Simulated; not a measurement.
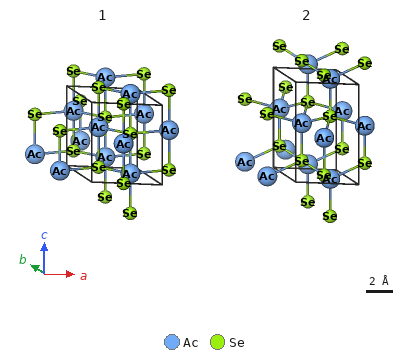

Two geometries of solid AcSe (built on the wurtzite type) (coarse preliminary run), drawn at one scale. One is the start of a relaxation, the other its converged end. A ball-and-stick model of the cell of the calculation, repeated 1 × 2 × 1 with one cell outlined, seen slightly off an axis.

All numbers below come from an electronic-structure code, DFT PBE, scalar-relativistic, plane waves, PAW. Set-up: plane-wave cutoff 600 eV; k-point mesh 4 × 4 × 4; occupations gaussian; smearing width 0.05 eV; no spin polarisation; cell relaxed at fixed volume; force threshold 0.01 eV/Å; at most 40 steps.

> Which geometry has the lower energy?

Structure 1 is the relaxed one. Case: volume 43.635 Å^3/atom. The energy falls by 0.773 eV per cell of the calculation in 8 accepted moves (10 points after the start). Largest force component: 0.019 eV/Å at the start, 0.0014 eV/Å at the end. The pressure goes from −0.30 to −4.17 GPa. The line search rejected the trial step at point 8 of the run. At 1 point the geometry stayed and the basis and grid were re-selected for the new cell (energy shift of 0.5 meV per cell of the calculation at most each time). The largest moves relative to the cell, 0.40 Å, are those of Ac and Se atoms. Largest moves by element: Ac 0.40 Å, Se 0.40 Å. The drawn cell changes at constant volume: a = b 4.994 → 5.596 Å (+12.1 %), c 8.080 → 6.435 Å (−20.4 %). Among the contacts that change: Ac–Se 5.056 → 3.218 Å, Ac–Se 3.023 → 3.217 Å, Ac–Se 3.057 → 3.231 Å. New bonds form: Ac–Se (5.06 → 3.22 Å). Bond angles that change, for instance: Se–Ac–Se 109.4° → 90.0°, Ac–Se–Ac 109.4° → 90.0°, Se–Ac–Se 109.5° → 120.0°. The space group (tolerance 0.01 Å) goes from P6_3mc (No. 186) to P6_3/mmc (No. 194). The run took of the order of 5 core-minutes on a shared host.
